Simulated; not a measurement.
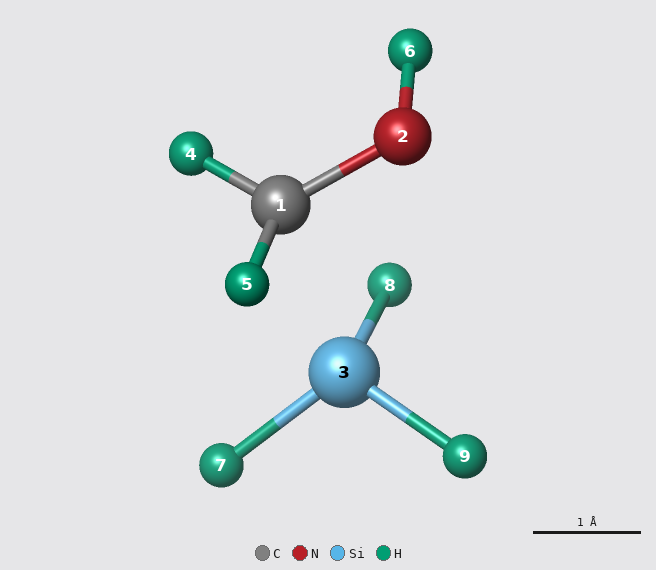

Source: calculation with the program.

The atoms are numbered. State: neutral, doublet. Geometry: start.

Which atoms are bonded, and how long are the bonds?

```json
{"bond": "C1–N2", "length (Å)": "1.341"}
{"bond": "C1–H4", "length (Å)": "1.107"}
{"bond": "C1–H5", "length (Å)": "1.103"}
{"bond": "N2–H6", "length (Å)": "1.027"}
{"bond": "Si3–H7", "length (Å)": "1.495"}
{"bond": "Si3–H8", "length (Å)": "1.492"}
{"bond": "Si3–H9", "length (Å)": "1.489"}
```

The PBE0-D4/def2-SVP run behind this (9 atoms in its input) took 2.1 min (wall time) on 4 threads of AMD EPYC. The host was shared with other jobs. The program was a development build.
